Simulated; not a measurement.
# NiTe2 monolayer (1T): phonon inputs changed

Which inputs matter for the phonons of NiTe2 monolayer (1T), and which break the run?

Calculated with an electronic-structure code; DFT LDA, scalar-relativistic, plane waves, PAW.

### Step 1. The starting structure

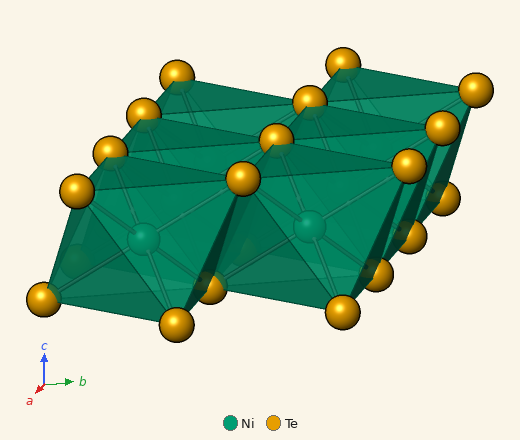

The starting structure, seen slightly off an axis (nickel teal, tellurium orange). 2×1×1 cells are drawn. Some periodic images of atoms are drawn too.

The cell holds 3 atoms: 1 Ni and 2 Te. Its edges and angles: a = 3.644 Å, b = 3.644 Å, c = 30.424 Å, α = 90.0°, β = 90.0°, γ = 120.0°. Vacuum lies along c.

Structure file:

```cif
data_structure
_symmetry_space_group_name_H-M 'P 1'
_symmetry_Int_Tables_number 1
_cell_length_a 3.6438
_cell_length_b 3.6438
_cell_length_c 30.4240
_cell_angle_alpha 90.000
_cell_angle_beta 90.000
_cell_angle_gamma 120.000
_cell_volume 349.82
loop_
_atom_site_label
_atom_site_type_symbol
_atom_site_fract_x
_atom_site_fract_y
_atom_site_fract_z
_atom_site_occupancy
Ni1 Ni 0.00000 0.00000 0.32869 1
Te2 Te 0.33333 0.66667 0.37386 1
Te3 Te 0.66667 0.33333 0.28352 1
```

### Step 2. Modes at Γ

The cell comes from relaxations at this level that are not shown. The zone centre comes first: it holds the modes that light can see, as far as symmetry allows. No field response is asked, since the mesh shows no gap.

The input, input.yaml:

```yaml
crystal:
  lattice:
    - [3.6437744092, 0.0, 0.0]
    - [-1.8218872046, 3.155601204, 0.0]
    - [0.0, 0.0, 30.424]
  atoms:
    - { symbol: Ni, position: [0.0, 0.0, 0.328687878] }
    - { symbol: Te, position: [0.3333333333, 0.6666666667, 0.3738604238] }
    - { symbol: Te, position: [0.6666666667, 0.3333333333, 0.2835153322] }
  periodic: [true, true, false]
kpoints:
  mp_grid: { grid: [15, 15, 1] }
hamiltonian:
  xc: lda
scf:
  occupations: { method: methfessel_paxton, width: 0.15 }
output:
  eigenvalues: true
phonons:
  method: dfpt
```

Command:

```
> dft run input.yaml --threads 8 --pin off --max-ram 14336MiB --backend cpu --events-out ev --progress --plain --runs-dir out
```

Numbers of over 12 decimals in the logs are rounded to 6 here.

The log of the run:

```text
Warning: crystal.symmetry: narrowed to the stabiliser of the run's FFT grids — unitary ops 12 → 6. A phonons.method: dfpt run fills in the rows of the dynamical matrix that it does not solve by its symmetry operations, which is exact only for operations that map its FFT grids onto themselves: filled in by any other, the frequencies could depend on the order in which like atoms are typed, or, by more than the grids' own error, on where the crystal sits among the grids' points. Excluded: 6 operations. The run can therefore solve more perturbations, solve them on more k-points, or both, and cost more. [rest of the remark cut]
Engine: dft, aarch64-unknown-linux-gnu
Pseudopotentials: kind: paw
Pseudopotential: Ni, paw, valence charge 18, recommended cutoff 420 eV (normal), Ni.paw
Pseudopotential: Te, paw, valence charge 16, recommended cutoff 420 eV (normal), Te.paw
Functional definition: SPW92
  exchange = slater_x
  correlation = pw_c
Crystal: 3 atoms, lattice volume = 349.824 Å³
Basis set: ecut = 420 eV, 6749 PW (Γ), exchange–correlation on 50×50×432 points (8 copies of the dense FFT grid, shifted against one another)
Bands: 30, of which v1, the nominal top of the filled ones, is band 25 counted from 1 (24 counted from 0)
Symmetry: 12 space group operations
k-points: 64 of 225 (irreducible under 2 space group operations, time reversal used)
Non-local potential: Ni, projectors of the file, l = 0: 3, l = 1: 2, l = 2: 3, l = 3: 1
Non-local potential: Te, projectors of the file, l = 0: 2, l = 1: 2, l = 2: 2, l = 3: 2
PAW form: soft (Blöchl's): semilocal exchange-correlation on the pseudo side does not see the compensation charge
PAW frozen core: Ni, regenerated for the run's functional, and the local potential with it (the file was generated under x = pbe(κ = 0.804, μ = 0.219515), c = pbe(β = 0.066725))
PAW frozen core: Te, regenerated for the run's functional, and the local potential with it (the file was generated under x = pbe(κ = 0.804, μ = 0.219515), c = pbe(β = 0.066725))
PAW one-centre angular grid: Ni, 590 points (default); XC on 64 Gauss nodes
PAW one-centre angular grid: Te, 590 points (default); XC on 64 Gauss nodes
Initial density: superposition of atomic densities (neutral atoms: chi_scale 0, normalization atom), corrected by the library's trained network
Initial wavefunctions: pseudopotential atomic-orbital guess
Functional: x = slater, c = lda
SCF iter   1: F=—  HF=-19428.123445 eV  |F-HF|=—  |Δ(HF+E_count)|=         —  Δρ=5.12e-3  dr2=4.40e-2  ethr=1.77e-3  ⟨swp⟩=14.8  Hψ=13278  notcnv=0
preconditioner: auto → LDOS  [metal: Δε(μ)=0.041 eV  Ē_g=7.994 eV  σ=0.150 eV  W_gap=0.23  n_scr=18 (ndim 8)  ℏωp=9.3 eV  f_vac=0.774  D(μ)=1.67/eV (n_scr^D=8)  β→1.0]
SCF iter   2: F=—  HF=-19428.117426 eV  |F-HF|=—  |Δ(HF+E_count)|=   6.02e-3  S|Δr|=    0.00e0  Δρ=3.86e-3  dr2=2.84e-2  ethr=8.80e-5  ⟨swp⟩=3.3  Hψ=5175  notcnv=0  defer=11
SCF iter   3: F=—  HF=-19428.113228 eV  |F-HF|=—  |Δ(HF+E_count)|=   4.20e-3  S|Δr|=    0.00e0  Δρ=2.16e-3  dr2=1.01e-2  ethr=5.69e-5  ⟨swp⟩=2.9  Hψ=4365  notcnv=0  defer=14
SCF iter   4: F=—  HF=-19428.112280 eV  |F-HF|=—  |Δ(HF+E_count)|=   9.49e-4  S|Δr|=    0.00e0  Δρ=1.07e-3  dr2=2.56e-3  ethr=2.02e-5  ⟨swp⟩=2.1  Hψ=2612  notcnv=0  defer=14
SCF iter   5: F=—  HF=-19428.112004 eV  |F-HF|=—  |Δ(HF+E_count)|=   2.76e-4  S|Δr|=    0.00e0  Δρ=3.96e-4  dr2=3.63e-4  ethr=5.13e-6  ⟨swp⟩=2.0  Hψ=2718  notcnv=0  defer=14
SCF iter   6: F=—  HF=-19428.112000 eV  |F-HF|=—  |Δ(HF+E_count)|=   4.45e-6  S|Δr|=    0.00e0  Δρ=3.79e-5  dr2=3.27e-6  ethr=7.27e-7  ⟨swp⟩=3.3  Hψ=3994  notcnv=0  defer=14
SCF iter   7: F=—  HF=-19428.112091 eV  |F-HF|=—  |Δ(HF+E_count)|=   9.10e-5  S|Δr|=    0.00e0  Δρ=1.90e-5  dr2=1.05e-6  ethr=6.54e-9  ⟨swp⟩=3.2  Hψ=4205  notcnv=0  defer=14
SCF iter   8: F=—  HF=-19428.112093 eV  |F-HF|=—  |Δ(HF+E_count)|=   2.55e-6  S|Δr|=    0.00e0  Δρ=5.19e-6  dr2=7.25e-8  ethr=2.10e-9  ⟨swp⟩=2.8  Hψ=2710  notcnv=0  defer=14
SCF iter   9: F=—  HF=-19428.112093 eV  |F-HF|=—  |Δ(HF+E_count)|=   1.74e-7  S|Δr|=    0.00e0  Δρ=1.20e-6  dr2=5.24e-9  ethr=1.45e-10  ⟨swp⟩=3.3  Hψ=3572  notcnv=0  defer=14
SCF iter  10: F=—  HF=-19428.112093 eV  |F-HF|=—  |Δ(HF+E_count)|=   1.97e-8  S|Δr|=    0.00e0  Δρ=2.86e-7  dr2=2.92e-10  ethr=1.05e-11  ⟨swp⟩=2.9  Hψ=3289  notcnv=0  defer=14
SCF iter  11: F=—  HF=-19428.112093 eV  |F-HF|=—  |Δ(HF+E_count)|=   4.52e-9  S|Δr|=    0.00e0  Δρ=7.21e-8  dr2=3.27e-11  ethr=1.00e-12  ⟨swp⟩=2.5  Hψ=2960  notcnv=0  defer=14
SCF iter  12: F=—  HF=-19428.112093 eV  |F-HF|=—  |Δ(HF+E_count)|=  9.93e-10  S|Δr|=    0.00e0  Δρ=8.37e-8  dr2=1.88e-11  ethr=1.00e-12  ⟨swp⟩=15.5  Hψ=13468  notcnv=0
SCF iter  13: F=-19428.112093 eV  HF=-19428.112093 eV  |F-HF|=7.28e-12  |Δ(HF+E_count)|=  9.09e-11  S|Δr|=    0.00e0  Δρ=6.80e-9  dr2=1.11e-13  ethr=1.00e-12  ⟨swp⟩=6.3  Hψ=9820  notcnv=0
SCF 1 converged in 13 iterations: F = -19428.112093 eV  dr2 = 1.11e-13
  greatest PAW one-centre occupation: 1.002 electrons in one spin orbital (limit 2), on the Ni atom at site 0 (counted from 0), in its partial waves of l = 1
DFPT response loops at Γ: preconditioner auto → none (partly filled bands, converged f_vac=0.773); β = 0.50; Broyden in place of MSR1
SCF converged after 13 iterations
Stability not checked: this state was not tested for a lower state beside it, because cold or Methfessel-Paxton smearing, or corrected tetrahedra, fill the levels in a way that the test cannot read (fill_not_monotonic; see scf.lower_state_search)
Free energy (F): -19428.112093 eV
Harris-Foulkes:  -19428.112093 eV  (|F-HF|=7.28e-12)
Internal energy: -19428.110561 eV  (E = F + TS)
E sigma→0 (E₀):  -19428.111710 eV
Entropy (-TS):   -0.001532 eV (-0.511 meV/atom)
Fermi energy:    -4.716204 eV
--- Per-component energies (eV) ---
  E_band       = -1668.878645
  E_kinetic    = 651.318516
  E_local      = -129014.579669  (includes V_loc(G=0)·N_el)
  E_nonlocal   = 30.198203
  E_hartree    = 64139.401938
  E_xc         = -333.638953
  E_vxc        = -321.014127  (∫ρ·V_xc dr)
  E_paw        = -10584.874366  (= ΣΔE_a)
  E_vpaw       = -1293.605491  (= ΣTr[D̂ρ^β])
  E_aug_tail   = 0.000002  (compensation charges beyond the density's cutoff)
  E_ewald      = 55682.272325
  E_core_change = 1.791443  (= ΣΔE_core)
  E_smearing   = -0.001532  (= −TS)
  E_closure    = 0.000000  (closes the sum)
  Σ components = -19428.112093   (vs F -19428.112093, Δ=0.00e0)
--- Band table (eV; the first three rows and the last of 64) ---
  k-point 0: bands = [... 21 lower, -6.6401, -5.7572, -3.9517, -3.9517, -2.7274, -2.7274, -0.8330 (-0.8336°), -0.4514, ... 1 higher]
  k-point 1: bands = [... 21 lower, -6.6659, -5.6710, -4.3616, -4.0970, -3.0907, -2.7517, -0.7476 (-0.7483°), -0.3771, ... 1 higher]
  k-point 2: bands = [... 21 lower, -6.7559, -5.4802, -5.1723, -4.4664, -3.8372, -2.8238, -0.5346 (-0.5353°), -0.2163, ... 1 higher]
  k-point 63: bands = [... 21 lower, -7.0455, -6.9385, -6.6669, -5.9421, -4.7955, -3.7088, -0.0323, 0.4719, ... 1 higher]
  ° read free of the cell's end (the report's vacuum.weakly_bound_levels)
--- Phonons (Γ-DFPT): 6 representative perturbations + reference, on 64 of 225 k-points (Σ response iterations 31) ---
  ASR residual: 3.619e-5 → 0.000e0 eV/Å²; symmetrization residual: 6.642e-5 eV/Å²
  The last average, over the group as it would stand without the narrowing to the FFT grids, took up to 1.295e-5 eV/Å² of the zone centre's force constants
  ASR residual per site (eV/Å²): 3.62e-5 2.24e-5 2.79e-5
  Γ frequencies (cm⁻¹): 0.00 0.00 0.00 111.29 111.29 154.70 239.70 239.70 248.90
  non-analytic LO–TO correction: not included (Born effective charges unavailable; polar crystals: no LO–TO splitting at Γ)
```

Wall time 80 s (8 threads of Arm Neoverse V2, shared host); peak memory 2.5 GiB.

Reading the cycles: dr2 is the Hartree energy of the density residual (eV), the measure of convergence; HF is the Harris–Foulkes estimate of the energy, which meets the free energy F at convergence.

This run has no spin polarisation, although Ni can carry a moment.

Numbers from this step:

```
gap on the k-mesh                                       : 0 eV
sum-rule residual before enforcement                    : 3.62e-5 eV/Å²
point group                                             : -3m
area per atom                                           : 3.833 Å²
highest optical mode at the zone centre (no LO-TO term) : 248.9 cm⁻¹
lowest optical zone-centre mode                         : 111.3 cm⁻¹
```

Patterns of degenerate modes are one choice out of their space. Modes at Γ, with each element's share of the kinetic energy:

```
mode  frequency (cm⁻¹)  symmetry  Ni %  Te %
   1               0.0  acoustic    19    81
   2               0.0  acoustic    19    81
   3               0.0  acoustic    19    81
   4             111.3        Eg     0   100
   5             111.3        Eg     0   100
   6             154.7       A1g     0   100
   7             239.7        Eu    81    19
   8             239.7        Eu    81    19
   9             248.9       A2u    81    19
```

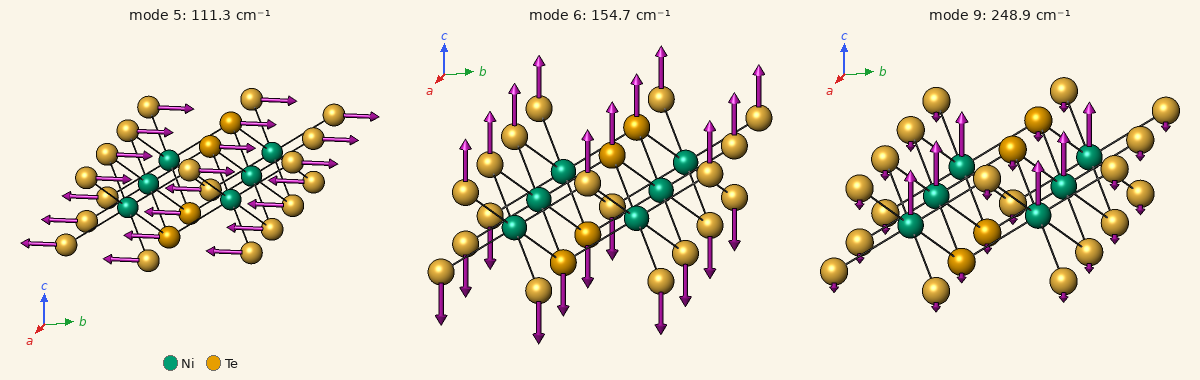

Displacement patterns of modes 5, 6 and 9 at Γ; arrows are exaggerated. 2×1×1 cells are drawn. Some periodic images of atoms are drawn too.

Before it was imposed, the acoustic sum rule was missed by 3.6e-5 eV/Å². Small misses are needed for a sound result but don't prove that mesh and cutoff are converged. The lowest optical mode is real, 111 cm⁻¹.

### Step 3. Response at finite wavevector

Stability and thermal properties need the whole zone. Linear response on a 3×3×1 q mesh gives force constants as far as a supercell of that size would.

input.yaml, as its differences from that of step 2:

```diff
@@ -20 +20,10 @@
   method: dfpt
+  qmesh: [3, 3, 1]
+  temperatures: { t_max: 1000, t_step: 50 }
+  qpath:
+    path:
+      - [0.0, 0.0, 0.0]
+      - [0.5, 0.0, 0.0]
+      - [0.33333333, 0.33333333, 0.0]
+      - [0.0, 0.0, 0.0]
+    npoints: 10
```

The log of the run:

```text
[...]
Crystal: 3 atoms, lattice volume = 349.824 Å³
Basis set: ecut = 420 eV, 6749 PW (Γ), exchange–correlation on 50×50×432 points (8 copies of the dense FFT grid, shifted against one another)
Bands: 30, of which v1, the nominal top of the filled ones, is band 25 counted from 1 (24 counted from 0)
Symmetry: 12 space group operations
k-points: 27 of 225 (irreducible under 6 space group operations, time reversal used)
[...]
SCF iter   1: F=—  HF=-19428.123296 eV  |F-HF|=—  |Δ(HF+E_count)|=         —  Δρ=5.13e-3  dr2=4.39e-2  ethr=1.77e-3  ⟨swp⟩=14.6  Hψ=5519  notcnv=0
[...]
SCF iter  12: F=-19428.112093 eV  HF=-19428.112093 eV  |F-HF|=5.46e-11  |Δ(HF+E_count)|=  5.68e-10  S|Δr|=    0.00e0  Δρ=4.19e-8  dr2=5.31e-12  ethr=1.00e-12  ⟨swp⟩=16.4  Hψ=5874  notcnv=0
SCF 1 converged in 12 iterations: F = -19428.112093 eV  dr2 = 5.31e-12
[...]
phonons: the bands overlap, so this run is a metal and interpolates without the dipole-dipole term. If the crystal is really an insulator or semiconductor, its LO-TO splitting is missing
NSCF: frozen V_eff on 27 k-points
WARN: eigensolver did not converge (k=24): 1 band(s) unlocked after 3 eigensolves, warm-restarted (20 sweeps on the last) at ethr=2.01e-12 eV (storage-precision floor; scheduled 1.00e-12 eV) (lowest unlocked band 29, counted from 0; max residual 9.86e-6 eV among the unlocked bands, 9.86e-6 eV over every band; other slots of this pass that fall short are told together in one closing line; warning suppressed until the next SCF loop or pass starts)
[...]
DFPT response loops at q = (0, 0, 0) (fractional): preconditioner auto → none (partly filled bands, converged f_vac=0.773); β = 0.50; Broyden in place of MSR1
[...]
SCF converged after 12 iterations
[...]
Free energy (F): -19428.112093 eV
[...]
Internal energy: -19428.110561 eV  (E = F + TS)
E sigma→0 (E₀):  -19428.111710 eV
Entropy (-TS):   -0.001532 eV (-0.511 meV/atom)
Fermi energy:    -4.716204 eV
[...]
--- Band table (eV; the first three rows and the last of 27) ---
  k-point 0: bands = [... 21 lower, -6.6401, -5.7572, -3.9517, -3.9517, -2.7274, -2.7274, -0.8330 (-0.8336°), -0.4514, ... 1 higher]
  k-point 1: bands = [... 21 lower, -6.6659, -5.6710, -4.3616, -4.0970, -3.0907, -2.7517, -0.7476 (-0.7483°), -0.3771, ... 1 higher]
  k-point 2: bands = [... 21 lower, -6.7559, -5.4802, -5.1723, -4.4664, -3.8372, -2.8238, -0.5346 (-0.5353°), -0.2163, ... 1 higher]
  k-point 26: bands = [... 21 lower, -7.8123, -7.0964, -6.4700, -6.4700, -4.4527, -4.4527, -0.3911, 1.6489, ... 1 higher]
  ° read free of the cell's end (the report's vacuum.weakly_bound_levels)
--- Phonons (Γ-DFPT): 6 representative perturbations + reference (Σ response iterations 29) ---
  ASR residual: 9.507e-5 → 0.000e0 eV/Å²; symmetrization residual: 1.045e-5 eV/Å²
[...]
ASR residual per site (eV/Å²): 9.51e-5 2.74e-5 3.35e-5
  Γ frequencies (cm⁻¹): 0.00 0.00 0.00 111.29 111.29 154.70 239.70 239.70 248.90
--- Phonons (arbitrary-q DFPT): 3 irreducible q on the 3×3×1 mesh ---
  q = [0.0000, 0.0000, 0.0000] (star 1, of the zone-centre solve; hermiticity 1.92e-6, symmetrization 3.01e-12, taken by the last average 2.77e-7): -0.00 0.00 0.00 111.29 111.29 154.70 239.70 239.70 248.90
  q = [0.0000, 0.3333, 0.0000] (star 6, 9 solved perturbations on 120 of 225 k-point pairs; hermiticity 4.26e-6, symmetrization 2.30e-10, taken by the last average 1.76e-6): 45.40 59.65 85.84 105.17 110.12 133.80 240.06 242.12 246.25
  q = [0.3333, 0.3333, 0.0000] (star 2, 6 solved perturbations in 498 linear systems a pass and spin channel, the states on 120 of 225 k-point pairs; hermiticity 1.46e-6, symmetrization 4.12e-7, taken by the last average 2.56e-7): 54.26 88.20 88.20 94.40 94.40 124.45 244.35 244.35 245.05
  sum rule: each row above includes the acoustic sum rule's correction from the zone centre's row sums; it moved no ω² by more than (0.66 cm⁻¹)²
  mesh force constants: q→R imaginary residual 0.00e0; ASR residual 9.507e-5 → 0.000e0 eV/Å²; symmetrization residual 8.882e-15 eV/Å²
  interpolated dispersion: 31 rows × 9 modes
  density of states and harmonic sums: on the 21×21×1 q-mesh, interpolated from the force constants of a 3×3×1 supercell (no non-analytic term)
  largest difference from the sums on the solved wave vectors: F 9.35e-2 eV, S 1.22e-4 and C_V 2.81e-5 eV/K
  zero-point energy: 0.078116 eV/cell   skipped modes (ω ≤ 0): 3   left out of the sums: 7.56e-4 of the cell's modes: C_V's classical limit lies that fraction below 3 k_B per atom; for a crystal, a wire or a layer, F and S can be off by more, and a phonons.interpolated_qmesh denser along its periods is the remedy for the sampling
```

Run time: 5.2 min. Hardware: 8 threads; peak memory 3.3 GiB.

This step gave:

* sum-rule residual before enforcement: 9.51e-5 eV/Å²
* lowest frequency on the path: 0 cm⁻¹
* highest frequency on the path or at a solved wavevector: 250.2 cm⁻¹
* mean frequency: 140.1 cm⁻¹
* lowest mode on the q mesh (acoustic modes at Γ apart): 45.4 cm⁻¹
* zero-point energy per atom: 26.04 meV
* heat capacity at 300 K: 23.77 J/(mol atoms K)
* vibrational entropy at 300 K: 39.85 J/(mol atoms K)
* edges of the widest gap between branches, on path and mesh: 154.7, 238 cm⁻¹

Frequencies (cm⁻¹) solved at each irreducible wavevector; negative means imaginary. Frequencies by wavevector, by row:

```
q in reciprocal lattice units  star  mode 1  mode 2  mode 3  mode 4  mode 5  mode 6  mode 7  mode 8  mode 9
                        0 0 0     1       0       0       0   111.3   111.3   154.7   239.7   239.7   248.9
                   0 0.3333 0     6    45.4    59.6    85.8   105.2   110.1   133.8   240.1   242.1   246.2
              0.3333 0.3333 0     2    54.3    88.2    88.2    94.4    94.4   124.5   244.3   244.3   245.1
```

Symmetry leaves 3 wavevectors to solve. The lowest mode among them, the acoustic zeros apart, lies at q = (0, 0.333, 0) and is real, 45.4 cm⁻¹.

### Step 4. Test: another q mesh

The change under test: another q mesh. The response couples k to k + q. Against the base run the input also has a cap on SCF iterations.

input.yaml, as its differences from that of step 3:

```diff
@@ -16,2 +16,3 @@
   occupations: { method: methfessel_paxton, width: 0.15 }
+  max_iter: 70
 output:
@@ -20,3 +21,3 @@
   method: dfpt
-  qmesh: [3, 3, 1]
+  qmesh: [5, 5, 3]
   temperatures: { t_max: 1000, t_step: 50 }
```

The log of the run:

```text
Error: invalid value for `phonons.qmesh`: entry 3 is 3, along the vector that a slab does not repeat; type 1
```

Wall time 0.09 s (8 threads); peak memory 0.1 GiB.

The input was rejected at the start.

The program's message: “Error: invalid value for `phonons.qmesh`: entry 3 is 3, along the vector that a slab does not repeat; type 1”

The fault put into the input: a q mesh that the k mesh doesn't hold.

[end of part 1 of 2]

[Logs are printed without paths, hosts, clocks, repeated set-up lines and the standing remarks that a program may print on its own settings, such as how far it seeks lower states.]

[Hosts, paths, dates, database ids (printed as entryN), source tags and the programs' standing remarks are cut or masked in the printed files.]
